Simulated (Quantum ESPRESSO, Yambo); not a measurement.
# CdI2 (1T monolayer): G0W0 with Yambo, start to end, part 2 of 3

Aim: the G0W0 gap of CdI2 (1T monolayer) on PBE with spin-orbit coupling, step by step.

Quantum ESPRESSO 7.5 and Yambo 5.3.0; PBE and many-body steps on it, plane waves. Known limits of the many-body steps: not at the basis limit.

So far. Step 3 (Ground state): The gap is indirect, with the least direct gap 0.23 eV higher.

**4. Bands along the symmetry lines**

Level of this step: DFT, PBE with spin-orbit coupling, plane waves, norm-conserving pseudopotentials (Quantum ESPRESSO).

The cheap functional maps the bands first; the places of the edges decide which points the dearer methods must see.

pw.in

```
&control
  calculation = 'bands'
  prefix = 'x'
  outdir = 'o'
  pseudo_dir = 'pseudo'
/
&system
  ibrav = 0
  nat = 3
  ntyp = 2
  ecutwfc = 94.0
  nbnd = 66
  force_symmorphic = .true.
  noncolin = .true.
  lspinorb = .true.
/
&electrons
  conv_thr = 1e-9
  electron_maxstep = 80
  diago_full_acc = .true.
  diago_thr_init = 5e-6
/
ATOMIC_SPECIES
  Cd 112.41 Cd.upf
  I 126.9 I.upf
CELL_PARAMETERS angstrom
  4.3346860282 -0.0000000000 0.0000000000
  -2.1673430141 3.7539482179 0.0000000000
  0.0000000000 0.0000000000 16.0000000000
ATOMIC_POSITIONS crystal
  Cd 0.0000000000 0.0000000000 0.5000000000
  I 0.3333333333 0.6666666667 0.6074886550
  I 0.6666666667 0.3333333333 0.3925113450
K_POINTS crystal
  25
  0.00000000 0.00000000 0.00000000 1
  0.06250000 0.00000000 0.00000000 1
  0.12500000 0.00000000 0.00000000 1
  0.18750000 0.00000000 0.00000000 1
  0.25000000 0.00000000 0.00000000 1
  0.31250000 0.00000000 0.00000000 1
  0.37500000 0.00000000 0.00000000 1
  0.43750000 0.00000000 0.00000000 1
  0.50000000 0.00000000 0.00000000 1
  0.47916667 0.04166667 0.00000000 1
  0.45833333 0.08333333 0.00000000 1
  0.43750000 0.12500000 0.00000000 1
  0.41666666 0.16666666 0.00000000 1
  0.39583333 0.20833333 0.00000000 1
  0.37500000 0.25000000 0.00000000 1
  0.35416666 0.29166666 0.00000000 1
  0.33333333 0.33333333 0.00000000 1
  0.29166666 0.29166666 0.00000000 1
  0.25000000 0.25000000 0.00000000 1
  0.20833333 0.20833333 0.00000000 1
  0.16666666 0.16666666 0.00000000 1
  0.12500000 0.12500000 0.00000000 1
  0.08333333 0.08333333 0.00000000 1
  0.04166667 0.04166667 0.00000000 1
  0.00000000 0.00000000 0.00000000 1
```

Started as:

```console
$ OMP_NUM_THREADS=1 mpirun -n 8 pw.x -nk 8 -in pw.in > pw.out
```

The log of the run:

```text
[banner, memory and clock lines left out]
Program PWSCF v.7.5 starts

     Atomic positions and unit cell read from directory:
     o/x.save/

     Message from routine setup:
     using ibrav=0 with symmetry is DISCOURAGED, use correct ibrav instead

     G-vector sticks info

     bravais-lattice index     =            0
     lattice parameter (alat)  =       8.1914  a.u.
     unit-cell volume          =    1756.9626 (a.u.)^3
     number of atoms/cell      =            3
     number of atomic types    =            2
     number of electrons       =        54.00
     number of Kohn-Sham states=           66
     kinetic-energy cutoff     =      94.0000  Ry
     charge density cutoff     =     376.0000  Ry
     Exchange-correlation= PBE
                           (   1   4   3   4   0   0   0)
     Non magnetic calculation with spin-orbit

     celldm(1)=   8.191369  celldm(2)=   0.000000  celldm(3)=   0.000000
     celldm(4)=   0.000000  celldm(5)=   0.000000  celldm(6)=   0.000000

     crystal axes: (cart. coord. in units of alat)
               a(1) = (   1.000000  -0.000000   0.000000 )
               a(2) = (  -0.500000   0.866025   0.000000 )
               a(3) = (   0.000000   0.000000   3.691155 )

     reciprocal axes: (cart. coord. in units 2 pi/alat)
               b(1) = (  1.000000  0.577350 -0.000000 )
               b(2) = (  0.000000  1.154701 -0.000000 )
               b(3) = ( -0.000000 -0.000000  0.270918 )
     Pseudo is Norm-conserving + core correction, Zval = 20.0
     Generated using ONCVPSP code by D. R. Hamann
     Using radial grid of 1368 points, 10 beta functions with:
     Pseudo is Norm-conserving + core correction, Zval = 17.0
     Generated using ONCVPSP code by D. R. Hamann
     Using radial grid of 1210 points, 10 beta functions with:
     Cd               20.00   112.41000     Cd( 1.00)
     I                17.00   126.90000     I ( 1.00)

     12 Sym. Ops., with inversion, found

   Cartesian axes

     site n.     atom                  positions (alat units)
         1        Cd     tau(   1) = (   0.0000000   0.0000000   1.8455777  )
         2        I      tau(   2) = (  -0.0000000   0.5773503   2.2423351  )
         3        I      tau(   3) = (   0.5000000   0.2886751   1.4488204  )

     number of k points=    25
                       cart. coord. in units 2pi/alat
        k(    1) = (   0.0000000   0.0000000   0.0000000), wk =   0.0400000
        k(    2) = (   0.0625000   0.0360844   0.0000000), wk =   0.0400000
        k(    3) = (   0.1250000   0.0721688   0.0000000), wk =   0.0400000
[...]
[... 13 further rows ...]
        k(   24) = (   0.0416667   0.0721688   0.0000000), wk =   0.0400000
        k(   25) = (   0.0000000   0.0000000   0.0000000), wk =   0.0400000

     Dense  grid:   216241 G-vectors     FFT dimensions: (  54,  54, 192)

     The potential is recalculated from file :
     o/x.save/charge-density

     Starting wfcs are   56 randomized atomic wfcs +   10 random wfcs

     Band Structure Calculation

     End of band structure calculation

          k = 0.0000 0.0000 0.0000 ( 27105 PWs)   bands (ev):

  -102.4810-102.4810 -67.5919 -67.5919 -61.7748 -61.7748 -61.7733 -61.7733
   -45.7726 -45.7726 -45.7725 -45.7725 -45.7542 -45.7542 -45.7541 -45.7541
   -44.0641 -44.0641 -44.0641 -44.0641 -44.0484 -44.0484 -44.0481 -44.0481
   -44.0403 -44.0403 -44.0401 -44.0401 -12.8645 -12.8645 -12.4033 -12.4033
[...]
5.2501   5.2501

          k = 0.0625 0.0361 0.0000 ( 27072 PWs)   bands (ev):

  -102.4810-102.4810 -67.5919 -67.5919 -61.7748 -61.7748 -61.7733 -61.7733
[...]
5.2669   5.2669

          k = 0.1250 0.0722 0.0000 ( 27084 PWs)   bands (ev):

  -102.4810-102.4810 -67.5919 -67.5919 -61.7748 -61.7748 -61.7733 -61.7733
[...]
5.3908   5.3908

[...]
k = 0.0417 0.0722 0.0000 ( 27075 PWs)   bands (ev):

  -102.4810-102.4810 -67.5919 -67.5919 -61.7748 -61.7748 -61.7733 -61.7733
[...]
5.2808   5.2808

          k = 0.0000 0.0000 0.0000 ( 27105 PWs)   bands (ev):

  -102.4810-102.4810 -67.5919 -67.5919 -61.7748 -61.7748 -61.7733 -61.7733
[...]
-1.3479  -1.3479  -1.0726  -1.0726  -0.8402  -0.8402   1.6262   1.6262
     3.3609   3.3609   4.8072   4.8072   4.9656   4.9656   5.0732   5.0732
     5.2501   5.2501

     XML data file, pseudopotentials, collected wavefunctions
```

Wall time 99 s (8 MPI ranks of Arm Neoverse V2, shared host); peak memory 3.9 GiB.

Numbers from this step:

* gap: 2.186 eV
* k of the valence top: 0, 0, 0
* k of the conduction bottom: 0.5, 0, 0
* least direct gap: 2.447 eV

The gap is 2.186 eV, −0.045 eV from the run before at this level.

The electronic bands at the labelled points (eV, zero at the top of the highest filled band):

```
point  band 51  band 52  band 53  band 54  band 55  band 56  band 57  band 58
    Γ    -0.23    -0.23     0.00     0.00     2.47     2.47     4.20     4.20
    M    -0.97    -0.97    -0.26    -0.26     2.19     2.19     4.84     4.84
    K    -0.85    -0.85    -0.68    -0.68     2.79     2.79     5.87     5.87
    Γ    -0.23    -0.23     0.00     0.00     2.47     2.47     4.20     4.20
```

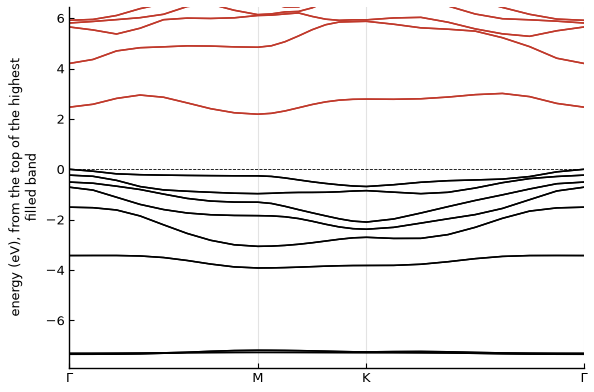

Electronic bands along the path; lines of filled and empty bands in two colours.

**5. Empty states on the mesh, 6×6×1 mesh, 224 bands**

The sums over transitions need many empty states on a uniform mesh; this step solves for them.

pw.in

```
&control
  calculation = 'nscf'
  prefix = 'x'
  outdir = 'o'
  pseudo_dir = 'pseudo'
/
&system
  ibrav = 0
  nat = 3
  ntyp = 2
  ecutwfc = 94.0
  nbnd = 224
  force_symmorphic = .true.
  noncolin = .true.
  lspinorb = .true.
/
&electrons
  conv_thr = 1e-9
  electron_maxstep = 80
  diago_full_acc = .true.
  diago_thr_init = 5e-6
/
ATOMIC_SPECIES
  Cd 112.41 Cd.upf
  I 126.9 I.upf
CELL_PARAMETERS angstrom
  4.3346860282 -0.0000000000 0.0000000000
  -2.1673430141 3.7539482179 0.0000000000
  0.0000000000 0.0000000000 16.0000000000
ATOMIC_POSITIONS crystal
  Cd 0.0000000000 0.0000000000 0.5000000000
  I 0.3333333333 0.6666666667 0.6074886550
  I 0.6666666667 0.3333333333 0.3925113450
K_POINTS automatic
  6 6 1 0 0 0
```

Started as:

```console
$ OMP_NUM_THREADS=1 mpirun -n 8 pw.x -nk 4 -in pw.in > pw.out
```

The log of the run:

```text
[banner, memory and clock lines left out]
Program PWSCF v.7.5 starts

     Atomic positions and unit cell read from directory:
     o/x.save/

     Message from routine setup:
     using ibrav=0 with symmetry is DISCOURAGED, use correct ibrav instead

     bravais-lattice index     =            0
     lattice parameter (alat)  =       8.1914  a.u.
     unit-cell volume          =    1756.9626 (a.u.)^3
     number of atoms/cell      =            3
     number of atomic types    =            2
     number of electrons       =        54.00
     number of Kohn-Sham states=          224
     kinetic-energy cutoff     =      94.0000  Ry
     charge density cutoff     =     376.0000  Ry
     Exchange-correlation= PBE
                           (   1   4   3   4   0   0   0)
     Non magnetic calculation with spin-orbit

     celldm(1)=   8.191369  celldm(2)=   0.000000  celldm(3)=   0.000000
     celldm(4)=   0.000000  celldm(5)=   0.000000  celldm(6)=   0.000000

     crystal axes: (cart. coord. in units of alat)
               a(1) = (   1.000000  -0.000000   0.000000 )
               a(2) = (  -0.500000   0.866025   0.000000 )
               a(3) = (   0.000000   0.000000   3.691155 )

     reciprocal axes: (cart. coord. in units 2 pi/alat)
               b(1) = (  1.000000  0.577350 -0.000000 )
               b(2) = (  0.000000  1.154701 -0.000000 )
               b(3) = ( -0.000000 -0.000000  0.270918 )
     Pseudo is Norm-conserving + core correction, Zval = 20.0
     Generated using ONCVPSP code by D. R. Hamann
     Using radial grid of 1368 points, 10 beta functions with:
     Pseudo is Norm-conserving + core correction, Zval = 17.0
     Generated using ONCVPSP code by D. R. Hamann
     Using radial grid of 1210 points, 10 beta functions with:
     Cd               20.00   112.41000     Cd( 1.00)
     I                17.00   126.90000     I ( 1.00)

     12 Sym. Ops., with inversion, found

   Cartesian axes

     site n.     atom                  positions (alat units)
         1        Cd     tau(   1) = (   0.0000000   0.0000000   1.8455777  )
         2        I      tau(   2) = (  -0.0000000   0.5773503   2.2423351  )
         3        I      tau(   3) = (   0.5000000   0.2886751   1.4488204  )

     number of k points=     7
                       cart. coord. in units 2pi/alat
        k(    1) = (   0.0000000   0.0000000   0.0000000), wk =   0.0277778
        k(    2) = (   0.0000000   0.1924501   0.0000000), wk =   0.1666667
        k(    3) = (   0.0000000   0.3849002   0.0000000), wk =   0.1666667
        k(    4) = (   0.0000000  -0.5773503   0.0000000), wk =   0.0833333
        k(    5) = (   0.1666667   0.2886751   0.0000000), wk =   0.1666667
        k(    6) = (   0.1666667   0.4811252   0.0000000), wk =   0.3333333
        k(    7) = (   0.3333333   0.5773503   0.0000000), wk =   0.0555556

     Dense  grid:   216241 G-vectors     FFT dimensions: (  54,  54, 192)

     The potential is recalculated from file :
     o/x.save/charge-density

     Starting wfcs are   56 randomized atomic wfcs +  168 random wfcs

     Band Structure Calculation

     End of band structure calculation

          k = 0.0000 0.0000 0.0000 ( 27105 PWs)   bands (ev):

  -102.4810-102.4810 -67.5919 -67.5919 -61.7748 -61.7748 -61.7733 -61.7733
   -45.7726 -45.7726 -45.7725 -45.7725 -45.7542 -45.7542 -45.7541 -45.7541
   -44.0641 -44.0641 -44.0641 -44.0641 -44.0484 -44.0484 -44.0481 -44.0481
   -44.0403 -44.0403 -44.0401 -44.0401 -12.8645 -12.8645 -12.4033 -12.4033
[...]
[... 16 further rows ...]
[...]
k = 0.0000 0.1925 0.0000 ( 27080 PWs)   bands (ev):

  -102.4810-102.4810 -67.5919 -67.5919 -61.7748 -61.7748 -61.7733 -61.7733
[...]
[... 16 further rows ...]
[...]
k = 0.0000 0.3849 0.0000 ( 27036 PWs)   bands (ev):

  -102.4810-102.4810 -67.5919 -67.5919 -61.7748 -61.7748 -61.7733 -61.7733
[...]
[... 16 further rows ...]
    26.4974  26.4974  27.0948  27.0948  27.4081  27.4081  27.6033  27.6033
    28.0025  28.0025  28.0767  28.0767  28.1829  28.1832  28.2420  28.2422

          k = 0.0000-0.5774 0.0000 ( 26990 PWs)   bands (ev):

     [... further k-points ...]

     highest occupied, lowest unoccupied level (ev):    -0.8402    1.3463

     XML data file, pseudopotentials, collected wavefunctions
```

Wall time 3.3 min (8 MPI ranks); peak memory 4.7 GiB.

Numbers from this step:

```yaml
gap: 2.186 eV
k_of_the_valence_top: 0, 0, 0
k_of_the_conduction_bottom: 0, -0.5, 0
least_direct_gap: 2.447 eV
k_points_computed: 7
lowest_point_of_the_top_converged_band_above_the_valence_top: 28.90 eV
```

On this mesh the gap is 2.186 eV.

**6. Conversion and set-up**

This step: Yambo 5.3.0; conversion and set-up on PBE with spin-orbit coupling, plane waves, norm-conserving pseudopotentials.

The states are converted to the many-body program's format and the q mesh is built.

Started as:

```console
$ (cd o/x.save; p2y > p2y.log; mv SAVE ../..); yambo > setup.log
```

The log of the run:

```text
 Yambo, version 5.3.0

 [02] CORE Variables Setup
 =========================

  [02.01] Unit cells
  ==================

  Cell kind             :  HCP
  Atoms in the cell     :  Cd  I
  number of Cd atoms    :  1
  number of I  atoms    :  2

  List of atomic masses
  Mass of Cd    :  112.4100
  Mass of I     :  126.9000

  List of atomic coordinates    : [cc]
  Cd1       :   0.00000   0.00000  15.11781  order 1
  I1       : -0.40957E-09   4.7293       18.368      order 2
  I2       :   4.09568   2.36464  11.86782  order 3

  Alat factors          :   8.19137   7.09393  30.23562 [a.u.]
  Direct lattice volume :   1756.96    [a.u.]
  Direct lattice vectors:  A[ 1 ]  A[ 2 ]  A[ 3 ]
   A[ 1 ]:  1.000000 -0.000000  0.000000  [iru]
   8.191369 -0.000000  0.000000  [cc]
   A[ 2 ]: -0.500000  1.000000  0.000000  [iru]
  -4.095685  7.093934  0.000000  [cc]
   A[ 3 ]:  0.000000  0.000000  1.000000  [iru]
    0.00000   0.00000  30.23562  [cc]

  Recip. lattice volume :  0.141181 [a.u.]
  Recip. lattice vectors:  B[ 1 ]  B[ 2 ]  B[ 3 ]
   B[ 1 ]:  1.000000  0.500000  0.000000  [iku]
   0.767049  0.442856 -0.000000  [cc]
   B[ 2 ]:  0.000000  1.000000  0.000000  [iku]
   0.000000  0.885712 -0.000000  [cc]
   B[ 3 ]:  0.000000  0.000000  1.000000  [iku]
  -0.000000 -0.000000  0.207807  [cc]

  [02.02] Symmetries
  ==================

  Inversion symmetry    : yes
  Spatial inversion     : yes
  Inversion index       :   7
  K-space Time-reversal : no
  Magnetic symmetries   : no
  Group table correct   : yes
  Symmetries units      :  [cc]

   [S  1]:   1.0000       0.0000       0.0000      0.23804E-16   1.0000       0.0000       0.0000       0.0000       1.0000
   [S  2]:   1.0000       0.0000       0.0000      0.23804E-16  -1.0000       0.0000       0.0000       0.0000      -1.0000
   [S  3]: -0.500000  0.866025  0.000000 -0.866025 -0.500000  0.000000  0.000000  0.000000  1.000000
[...]
[S 11]:  0.500000  0.866025  0.000000  0.866025 -0.500000  0.000000  0.000000  0.000000  1.000000
   [S 12]:  0.500000 -0.866025  0.000000 -0.866025 -0.500000  0.000000  0.000000  0.000000  1.000000

  [02.03] Reciprocal space
  ========================

  nG shells         :   9244
  nG charge         :  216241
  nG WFs            :  31121
  nC WFs            :  27105
  G-vecs. in first 80 shells:  [ Number ]
     1    3    5    7    9   15   27   39   41
    53   65   67   79   81   93   99  111  123
   135  137  149  161  167  179  191  203  205
[...]
809   821   827   839   851   863   865   877
  ...
  Shell energy in first 80 shells:  [ mHa ]
[...]
3530.19      3551.78      3616.56      3649.04      3724.52      3728.17      3789.36      3803.71      3875.66
    4041.28      4069.99      4127.59      4181.60      4232.02      4285.97      4307.50      4494.65      4588.20
[...]
K/Q-points units:
  rlu = crystal or reduced units; cc = cartesian coordinates; iku = interal k-units

  K [1]          [rlu]:  0.000000  0.000000  0.000000
         WF components:  27105
  K [2]          [rlu]:  0.000000  0.166667  0.000000
         WF components:  27080
  K [3]          [rlu]:  0.000000  0.333333  0.000000
         WF components:  27036
  K [4]          [rlu]:  0.000000 -0.500000  0.000000
         WF components:  26990
  K [5]          [rlu]:  0.166667  0.166667  0.000000
         WF components:  27043
  K [6]          [rlu]:  0.166667  0.333333  0.000000
         WF components:  27020
  K [7]          [rlu]:  0.333333  0.333333  0.000000
         WF components:  26964

  [02.05] Energies & Occupations
  ==============================

  [X] === General ===
  [X] Electronic Temperature                        :  0.000000  0.000000 [eV K]
  [X] Bosonic    Temperature                        :  0.000000  0.000000 [eV K]
  [X] Finite Temperature mode                       : no
  [X] El. density                                   :  0.20741E+24 [cm-3]
  [X] Fermi Level                                   : -0.840235 [eV]

  [X] === Gaps and Widths ===
  [X] Conduction Band Min                           :  2.186497 [eV]
  [X] Valence Band Max                              :  0.000000 [eV]
  [X] Filled Bands                                  :   54
  [X] Empty Bands                                   :   55  224
  [X] Direct Gap                                    :  2.446828 [eV]
  [X] Direct Gap localized at k                     :   4
  [X] Indirect Gap                                  :  2.186497 [eV]
  [X] Indirect Gap between kpts                     :   1   4
  [X] Last valence band width                       :  0.682978 [eV]
  [X] 1st conduction band width                     :  0.776380 [eV]

  E @ K [1]:  [eV]
  -101.6407 -101.6407  -66.7517  -66.7517  -60.9345  -60.9345  -60.9331  -60.9331
[...]
occ @ K [1]
[...]
E @ K [2]:  [eV]
[...]
occ @ K [2]
[...]
E @ K [3]:  [eV]
[...]
occ @ K [3]
[...]
E @ K [4]:  [eV]
[...]
occ @ K [4]
[...]
E @ K [5]:  [eV]
[...]
occ @ K [5]
[...]
E @ K [6]:  [eV]
[...]
occ @ K [6]
[...]
E @ K [7]:  [eV]
[...]
occ @ K [7]
[...]
0.000000  0.000000  0.000000  0.000000  0.000000  0.000000  0.000000  0.000000
   0.000000  0.000000  0.000000  0.000000  0.000000  0.000000  0.000000  0.000000

 [03] Transferred momenta grid and indexing
 ==========================================

 IBZ Q-points                                      :   7
 BZ  Q-points                                      :   36

 K/Q-points units:
 rlu = crystal or reduced units; cc = cartesian coordinates; iku = interal k-units

 Q [1]          [rlu]:  0.000000  0.000000  0.000000
 Q [2]          [rlu]:  0.45810E-17  0.16667       0.0000
 Q [3]          [rlu]:  0.91620E-17  0.33333       0.0000
 Q [4]          [rlu]: -0.13743E-16 -0.50000       0.0000
 Q [5]          [rlu]:  0.166667  0.166667  0.000000
 Q [6]          [rlu]:  0.166667  0.333333  0.000000
 Q [7]          [rlu]:  0.333333  0.333333  0.000000

  [03.01] X indexes
  =================

   [03.01.01] Sigma indexes
   ========================

 [06] Game Over & Game summary
```

(Continued in part 3 of 3.)

[Paths, hosts, dates, memory and timing lines, banners, echoed tables and standing remarks are left out of the program output.]

[Logs are printed without paths, hosts, clocks, repeated set-up lines and the standing remarks that a program may print on its own settings, such as how far it seeks lower states.]

[Runs of the session that timed out or met a known fault of the program may be left out.]

[Hosts, paths, dates, database ids (printed as entryN), source tags and the programs' standing remarks are cut or masked in the printed files.]
